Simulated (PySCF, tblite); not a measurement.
**C4H9GeNSi: geometry, infrared bands and NMR shifts**

Wanted: the infrared bands and NMR shifts of C4H9GeNSi (`C#C[SiH2][C@@H]1N[CH2][GeH2]1`), by calculation.

Programs: tblite 0.8.0 and PySCF 2.14.0, with density-fitted response routines of our own. Each step states its level of theory. These are calculated values for one molecule in the gas phase, unless marked as measured. Atoms count from 0, in the outputs and in this text.

## (1) Starting geometry

16 atoms, charge 0, multiplicity 1; geometry from: force field or distance geometry start.

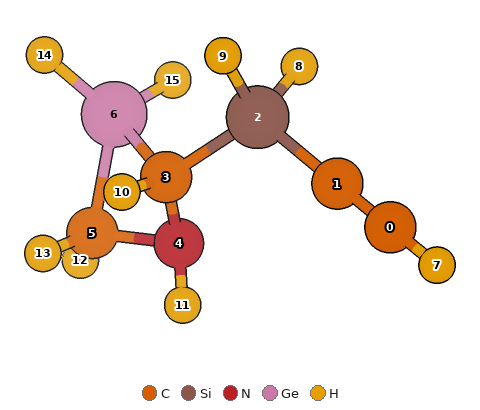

The starting geometry (carbon orange, silicon brown, nitrogen red, germanium pink, hydrogen amber), atoms numbered.

## (2) Relaxing the molecule with GFN2-xTB

What the job is given:

```
{"job": {"kind": "relax", "xc": "GFN2-xTB", "basis": "xTB"}, "charge": 0, "multiplicity": 1}
C      3.471800    -1.493900    -0.184300
C      2.633500    -0.699000     0.197800
Si     1.399600     0.477800     0.815900
C     -0.337700    -0.130000     0.636600
N     -0.812800    -0.521700    -0.637200
C     -2.196800    -0.243100    -0.219000
Ge    -1.536900     1.403600     0.504200
H      4.205500    -2.178000    -0.525700
H      1.642400     1.756600     0.146600
H      1.582800     0.749600     2.261600
H     -0.582600    -0.839100     1.482300
H     -0.771300    -1.550600    -0.870200
H     -2.913900    -0.109300    -1.036800
H     -2.606700    -0.949900     0.509800
H     -2.054600     1.836200     1.890400
H     -1.129800     2.500000    -0.448600
```

Command:

```
$ OMP_NUM_THREADS=1 python probes_run.py task.json out
```

This one command runs all jobs of the session in turn.

What it wrote:

```text
step      E/eV     max force
  0    -531.90134    3.277
  1    -532.16797    5.090
  2    -532.20001    4.851
  3    -532.42305    1.157
  4    -532.49229    0.779
  5    -532.56340    1.219
  6    -532.60922    0.763
  7    -532.64934    0.494
  8    -532.68340    0.486
  9    -532.70873    0.486
 10    -532.72799    0.411
 11    -532.74491    0.320
 12    -532.75881    0.289
 13    -532.76962    0.270
 14    -532.77876    0.196
 15    -532.78751    0.195
 16    -532.79618    0.240
 17    -532.80461    0.252
 18    -532.81286    0.229
 19    -532.82165    0.243
 20    -532.83135    0.304
 21    -532.84012    0.253
 22    -532.84576    0.145
 23    -532.84935    0.146
 24    -532.85271    0.147
 25    -532.85643    0.176
 26    -532.86021    0.168
 27    -532.86310    0.129
 28    -532.86498    0.098
 29    -532.86678    0.133
 30    -532.86920    0.183
 31    -532.87224    0.200
 32    -532.87519    0.162
 33    -532.87736    0.108
 34    -532.87890    0.099
 35    -532.88042    0.127
 36    -532.88257    0.157
 37    -532.88559    0.208
 38    -532.88901    0.223
 39    -532.89174    0.163
 40    -532.89342    0.099
 41    -532.89461    0.096
 42    -532.89590    0.117
 43    -532.89745    0.166
 44    -532.89903    0.152
 45    -532.90042    0.100
 46    -532.90183    0.092
 47    -532.90359    0.128
 48    -532.90584    0.167
 49    -532.90804    0.130
 50    -532.90960    0.088
 51    -532.91066    0.069
 52    -532.91172    0.113
 53    -532.91314    0.141
 54    -532.91469    0.115
 55    -532.91575    0.067
 56    -532.91629    0.050
 57    -532.91664    0.045
 58    -532.91704    0.055
 59    -532.91753    0.085
 60    -532.91802    0.063
 61    -532.91844    0.058
 62    -532.91879    0.042
 63    -532.91905    0.031
 64    -532.91925    0.043
 65    -532.91944    0.040
 66    -532.91971    0.045
 67    -532.92010    0.053
 68    -532.92051    0.053
 69    -532.92081    0.051
 70    -532.92099    0.035
 71    -532.92116    0.035
 72    -532.92137    0.049
 73    -532.92160    0.053
 74    -532.92178    0.047
 75    -532.92189    0.024
 76    -532.92197    0.024
 77    -532.92205    0.032
 78    -532.92215    0.044
 79    -532.92231    0.055
 80    -532.92251    0.041
 81    -532.92269    0.030
 82    -532.92283    0.027
 83    -532.92294    0.026
 84    -532.92303    0.026
 85    -532.92315    0.030
 86    -532.92333    0.029
 87    -532.92354    0.037
 88    -532.92373    0.030
 89    -532.92385    0.026
 90    -532.92393    0.021
 91    -532.92402    0.023
 92    -532.92415    0.033
 93    -532.92428    0.029
 94    -532.92435    0.019
 95    -532.92439    0.018
 96    -532.92443    0.020
 97    -532.92449    0.024
 98    -532.92460    0.035
 99    -532.92475    0.035
100    -532.92488    0.023
101    -532.92494    0.020
102    -532.92497    0.018
103    -532.92500    0.015
104    -532.92506    0.021
105    -532.92515    0.024
106    -532.92524    0.017
107    -532.92529    0.020
108    -532.92531    0.020
109    -532.92532    0.011
110    -532.92533    0.010
111    -532.92536    0.009
```

Relaxation path: (not every step is listed)

```csv
step,energy from step 0 (eV),largest force (eV/Å)
0,0.0000,3.2773
1,-0.2666,5.0904
2,-0.2987,4.8511
3,-0.5217,1.1575
4,-0.5910,0.7793
5,-0.6621,1.2191
6,-0.7079,0.7632
7,-0.7480,0.4940
8,-0.7821,0.4857
17,-0.9033,0.2517
26,-0.9589,0.1683
35,-0.9791,0.1270
44,-0.9977,0.1520
53,-1.0118,0.1408
62,-1.0174,0.0421
71,-1.0198,0.0347
80,-1.0212,0.0413
89,-1.0225,0.0258
98,-1.0233,0.0347
106,-1.0239,0.0169
107,-1.0240,0.0201
108,-1.0240,0.0201
109,-1.0240,0.0112
110,-1.0240,0.0105
111,-1.0240,0.0092
```

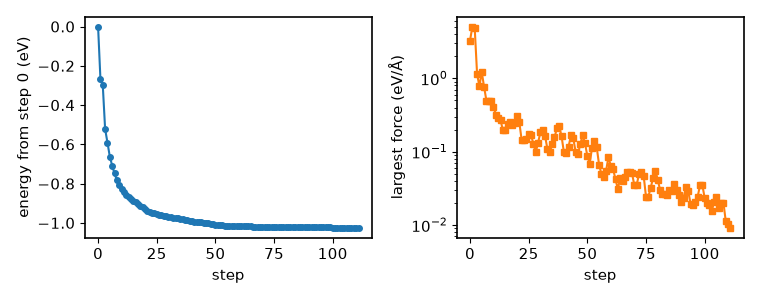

Energy and largest force along the relaxation.

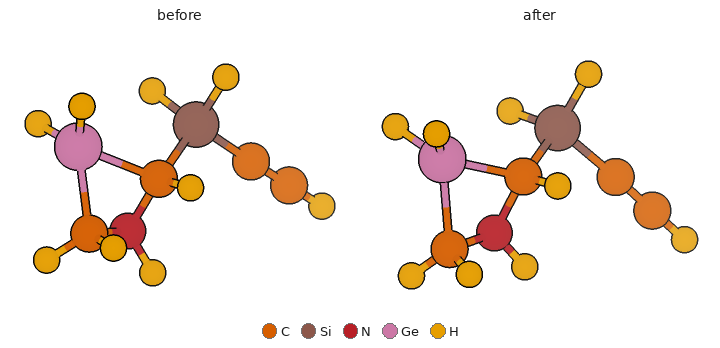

Before and after, at one scale.

Close pairs (by a distance rule), those that changed most:

| bond | before (Å) | after (Å) | change (Å) |
| --- | --- | --- | --- |
| C5–Ge6 | 1.916 | 1.993 | +0.077 |
| C3–N4 | 1.415 | 1.469 | +0.054 |
| Si2–C3 | 1.849 | 1.901 | +0.052 |
| C3–Ge6 | 1.951 | 2.002 | +0.051 |
| N4–H11 | 1.056 | 1.015 | -0.040 |
| C1–Si2 | 1.814 | 1.853 | +0.039 |
| C3–H10 | 1.130 | 1.103 | -0.027 |
| Ge6–H14 | 1.542 | 1.522 | -0.020 |

The final coordinates are the input of the step that follows.

## (3) Vibrational analysis with GFN2-xTB

What the job is given:

```
{"job": {"kind": "ir", "xc": "GFN2-xTB", "basis": "xTB"}, "charge": 0, "multiplicity": 1}
C      3.211713    -1.770412    -0.159850
C      2.602731    -0.800477     0.207245
Si     1.602323     0.663458     0.743846
C     -0.205744     0.081076     0.817051
N     -0.683126    -0.410330    -0.482643
C     -2.133104    -0.249808    -0.409933
Ge    -1.784868     1.311410     0.778258
H      3.754102    -2.614097    -0.479666
H      1.758964     1.732401    -0.245580
H      2.034525     1.072521     2.088928
H     -0.349571    -0.659193     1.622429
H     -0.364403    -1.346758    -0.712186
H     -2.576331    -0.133505    -1.399954
H     -2.645914    -1.072954     0.108603
H     -2.650951     1.589878     1.998449
H     -1.577945     2.615733     0.048558
```

What it wrote:

```text
mode    cm-1     km/mol
  1      31.8      0.07
  2      64.6      0.15
  3     112.9      2.15
  4     144.3      0.99
  5     210.9      1.75
  6     232.4      2.75
  7     276.1     15.95
  8     346.3      3.75
  9     428.4     18.29
 10     459.0     13.63
 11     482.6     81.78
 12     542.7    152.26
 13     549.4     64.09
 14     591.4     95.33
 15     605.8    105.01
 16     648.2     25.45
 17     677.8     18.50
 18     683.3     44.60
 19     713.0    289.38
 20     747.9    156.70
 21     754.0    134.82
 22     793.8    297.94
 23     821.6     31.01
 24     895.9     82.73
 25    1013.3      2.10
 26    1057.5     47.17
 27    1082.1      6.01
 28    1125.6     14.45
 29    1165.7      1.83
 30    1244.2     30.67
 31    1319.0     10.98
 32    1462.0      3.37
 33    1817.0    429.75
 34    1950.5    504.78
 35    2186.6    345.87
 36    2204.5     31.33
 37    2234.9    284.67
 38    2766.5     97.31
 39    2825.6    109.34
 40    2950.2     62.02
 41    3344.4     37.07
 42    3349.2      1.81
```

The strongest bands and the atoms that carry them (share of the mass-weighted mode):

| cm⁻¹ | km/mol | atoms |
| --- | --- | --- |
| 543 | 152.3 | H15 58 %, H14 20 % |
| 713 | 289.4 | H8 28 %, H9 21 %, Si2 17 % |
| 748 | 156.7 | H12 17 %, Si2 14 %, C3 12 %, H9 10 % |
| 794 | 297.9 | H14 40 %, H15 33 % |
| 1817 | 429.8 | H14 83 %, H15 16 % |
| 1950 | 504.8 | H15 83 %, H14 15 % |
| 2187 | 345.9 | H9 96 % |
| 2235 | 284.7 | H8 97 % |

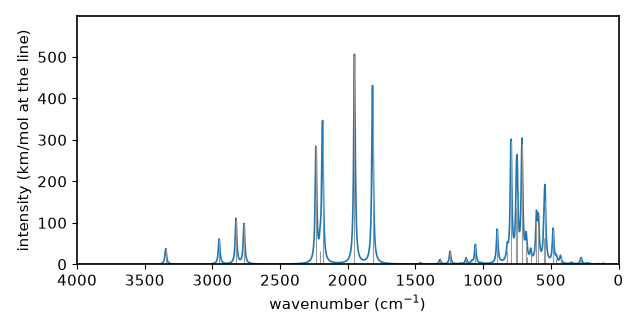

The infrared spectrum from these modes, unscaled. Lines are broadened to a width of 14 cm⁻¹ (Lorentzian).

## (4) Shielding tensors: PBE0/pcSseg-1

Same as in step 3 but for these lines:

```diff
@@ -1,2 +1,2 @@
-{"job": {"kind": "ir", "xc": "GFN2-xTB", "basis": "xTB"}, "charge": 0, "multiplicity": 1}
+{"job": {"kind": "nmr", "xc": "PBE0", "basis": "pcSseg-1"}, "charge": 0, "multiplicity": 1}
 C      3.211713    -1.770412    -0.159850
```

With the program's defaults for keys left out, this is: GIAO PBE0/pcSseg-1 NMR shielding, non-relativistic, gas phase.

What it wrote:

```text
coarse grid: 61920 points
cycle   1  E = -2577.9866507597  dE =  3.682e-02  |g| = 9.473e-01  |ddm| = 3.846e+00
cycle   2  E = -2577.9300879661  dE =  5.656e-02  |g| = 1.027e+00  |ddm| = 1.360e+00
cycle   3  E = -2578.0715561761  dE = -1.415e-01  |g| = 1.857e-01  |ddm| = 9.020e-01
cycle   4  E = -2578.0780887680  dE = -6.533e-03  |g| = 9.620e-02  |ddm| = 2.154e-01
cycle   5  E = -2578.0801142402  dE = -2.025e-03  |g| = 2.792e-02  |ddm| = 7.720e-02
cycle   6  E = -2578.0803094309  dE = -1.952e-04  |g| = 5.432e-03  |ddm| = 2.648e-02
cycle   7  E = -2578.0803156655  dE = -6.235e-06  |g| = 1.243e-03  |ddm| = 6.220e-03
final grid: 129136 points
cycle   8  E = -2578.0803246251  dE =  4.390e-08  |g| = 1.498e-03  |ddm| = 3.393e-03
cycle   9  E = -2578.0803241992  dE =  4.259e-07  |g| = 2.103e-03  |ddm| = 3.117e-03
cycle  10  E = -2578.0803250865  dE = -8.873e-07  |g| = 3.705e-04  |ddm| = 1.682e-03
cycle  11  E = -2578.0803251198  dE = -3.332e-08  |g| = 8.559e-05  |ddm| = 2.957e-04
cycle  12  E = -2578.0803251215  dE = -1.716e-09  |g| = 1.090e-05  |ddm| = 7.592e-05
cycle  13  E = -2578.0803251215  dE = -2.638e-11  |g| = 3.115e-06  |ddm| = 1.229e-05
converged SCF energy = -2578.0803251215

GIAO shielding tensors (ppm)
atom      isotropic    diamagn.    paramagn.     s11        s22        s33       span
  0 C       83.484     260.474    -176.990     -1.630      1.965    250.116    251.745
  1 C       99.309     259.805    -160.495      0.767      7.852    289.309    288.542
  2 Si     416.535     879.544    -463.009    376.669    419.453    453.482     76.812
  3 C      135.920     252.714    -116.794     95.361    132.479    179.921     84.560
  4 N      222.625     318.760     -96.135    161.707    233.101    273.067    111.360
  5 C      134.172     249.177    -115.005     94.274    126.779    181.463     87.189
  6 Ge    1440.755    2756.503   -1315.748   1368.366   1406.717   1547.182    178.816
  7 H       29.860      33.041      -3.180     24.623     24.891     40.067     15.444
  8 H       27.232      28.348      -1.116     23.174     26.838     31.684      8.510
  9 H       27.389      27.249       0.140     23.663     25.840     32.662      8.999
 10 H       27.655      31.749      -4.094     25.219     26.554     31.194      5.975
 11 H       30.980      35.266      -4.287     21.017     30.730     41.192     20.175
 12 H       28.101      29.604      -1.504     23.763     25.028     35.511     11.748
 13 H       27.668      29.874      -2.206     23.353     26.362     33.288      9.935
 14 H       26.657      28.422      -1.765     20.588     21.216     38.168     17.579
 15 H       26.932      29.124      -2.192     21.174     22.464     37.158     15.984
```

It took 41 s on 1 thread of Arm Neoverse V2, shared host; peak memory 0.84 GiB.

The references, computed at this level on geometries of the same kind, shield at (ppm): 1H TMS 31.72, 13C TMS 186.9, 29Si TMS 349.2, 15N NH3 267.7, 73Ge GeMe4 1331. Their shielding less the atom's gives the shift. The references are single molecules in the gas phase, so shifts against H2O, NH3, PH3, H3PO4 or CFCl3 are not on the usual liquid scales and can be off by tens of ppm.

```csv
atoms,environment,σ (ppm),δ (ppm)
C0,terminal alkyne carbon,83.5,103.4
C1,alkyne carbon,99.3,87.6
C5,sp3 CH2 bonded to Ge and N,134.2,52.8
C3,sp3 CH bonded to Ge and N and Si,135.9,51.0
H14,"hydrogen on a germanium bonded to 2 C, in a 4-membered ring",26.66,5.06
H15,"hydrogen on a germanium bonded to 2 C, in a 4-membered ring",26.93,4.78
H8,hydrogen on a silicon bonded to 2 C,27.23,4.49
H9,hydrogen on a silicon bonded to 2 C,27.39,4.33
H10,hydrogen on an sp3 CH bonded to Ge and N and Si,27.66,4.06
H13,hydrogen on an sp3 CH2 bonded to Ge and N,27.67,4.05
H12,hydrogen on an sp3 CH2 bonded to Ge and N,28.10,3.62
H7,hydrogen on a terminal alkyne carbon,29.86,1.86
H11,hydrogen on an amine nitrogen,30.98,0.74
Si2,"silicon bonded to 2 C, 2 H",416.5,-67.4
N4,amine nitrogen,222.6,45.1
Ge6,"germanium bonded to 2 C, 2 H, in a 4-membered ring",1441,-110
```

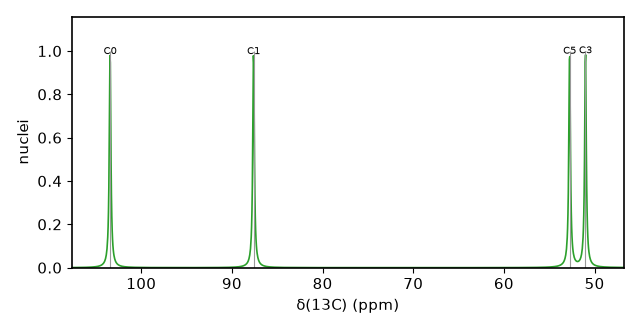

13C lines at the computed shifts, without couplings. Lines are broadened to a width of 0.21 ppm (Lorentzian).

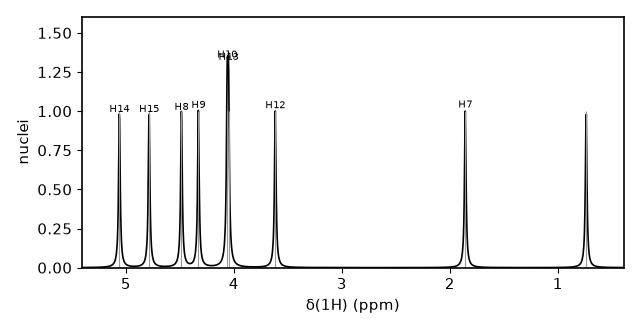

1H lines at the computed shifts, without couplings. Lines are broadened to a width of 0.02 ppm (Lorentzian).

Charges from the same density, by scheme (e):

```csv
atoms,Mulliken,IAO,Hirshfeld,ESP fit
C0,-0.20,-0.20,-0.09,-0.33
C1,-0.19,-0.32,-0.15,-0.18
Si2,0.78,0.78,0.34,0.43
C3,-0.54,-0.49,-0.15,-0.23
N4,-0.47,-0.42,-0.17,-0.58
C5,-0.24,-0.38,-0.11,-0.16
Ge6,0.40,0.61,0.34,0.27
```

Hirshfeld charges:

C0 -0.09; C1 -0.15; Si2 0.34; C3 -0.15; N4 -0.17; C5 -0.11; Ge6 0.34; H7 0.10; H8 -0.07; H9 -0.08; H10 0.02; H11 0.11; H12 0.03; H13 0.02; H14 -0.07; H15 -0.06

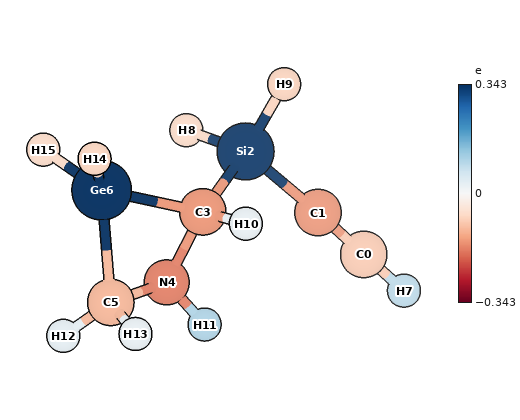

Hirshfeld charges, as colours on the atoms.

Mayer bond orders: C0–C1 2.55, C1–Si2 0.92, Si2–C3 0.87, C3–N4 0.91, N4–C5 0.94, C5–Ge6 0.94, Ge6–C3 0.90.

Ring of atoms C3, N4, C5, Ge6: NICS(0) -2.0, NICS(1) -0.9, NICS(1)zz 5.0 ppm (means of both faces).

The fields below are evaluated on a grid from the run's orbitals.

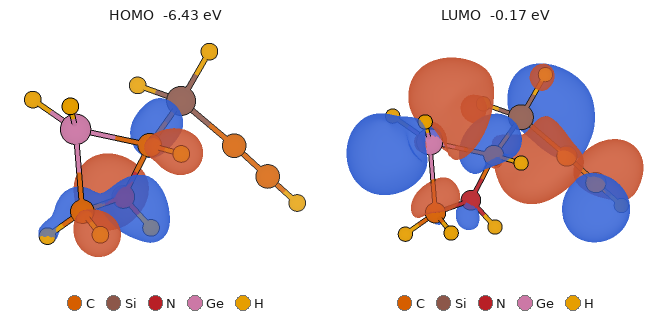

PBE0/pcSseg-1 orbitals near the gap, drawn at the value that encloses 70 % of each; the two colours are the two signs.

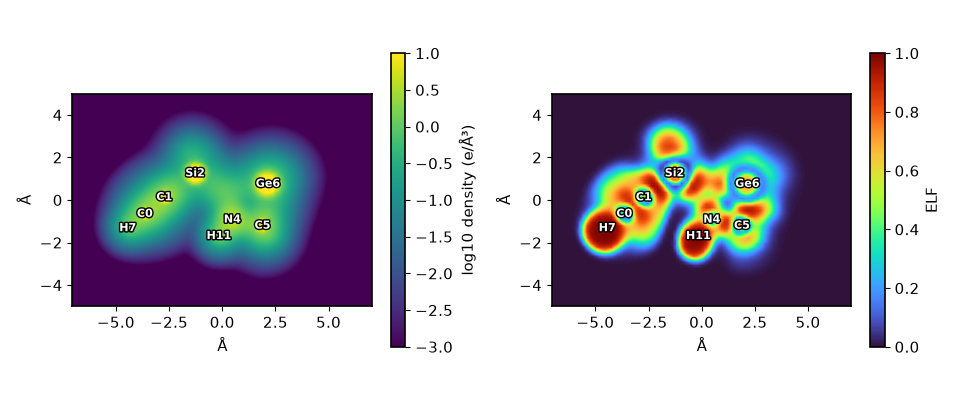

Density (left) and ELF (right) in a plane through or near 8 of the atoms.

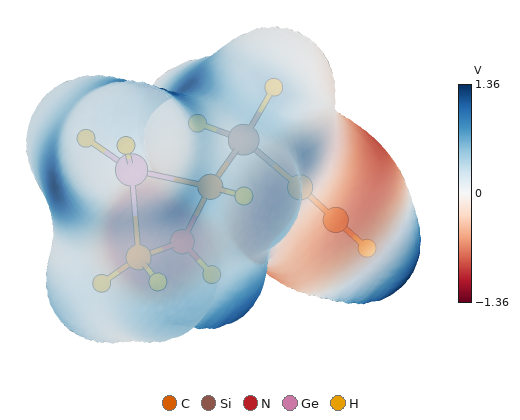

Electrostatic potential on the surface of density 0.002 e/bohr³; red is low, blue high. It runs from -1.32 V near N4 to 1.36 V near H7.

## (5) Outcome

| quantity | value |
| --- | --- |
| strongest single infrared mode (GFN2-xTB) | 1950 cm⁻¹, 505 km/mol |
| zero-point energy (GFN2-xTB) | 67.1 kcal/mol |
| 13C shifts against TMS (PBE0/pcSseg-1) | 103.4, 87.6, 52.8, 51.0 ppm |
| 1H shifts against TMS (PBE0/pcSseg-1) | 5.06, 4.78, 4.49, 4.33, 4.06, 4.05, 3.62, 1.86, 0.74 ppm |
| 29Si shifts against TMS (PBE0/pcSseg-1) | -67.4 ppm |
| 15N shifts against NH3 (PBE0/pcSseg-1) | 45.1 ppm |
| 73Ge shifts against GeMe4 (PBE0/pcSseg-1) | -110 ppm |
| surface potential, least and greatest | -1.32 V and 1.36 V |

In words: Over 111 steps the energy fell by 1.024 eV; of the close pairs, C5–Ge6 changed most, 1.916 to 1.993 Å. No mode is imaginary among the 42: a minimum at this level. The strongest single mode, at 1950 cm⁻¹, moves mainly H15. Unscaled tight-binding wavenumbers are off by several per cent, some by more. Its intensities can rank the bands wrongly. At PBE0/pcSseg-1: Shielding is most anisotropic at C1 (span 289 ppm, paramagnetic term -160 ppm). Spin-orbit coupling is left out, which matters for shieldings and couplings at and beside the heavy atoms.
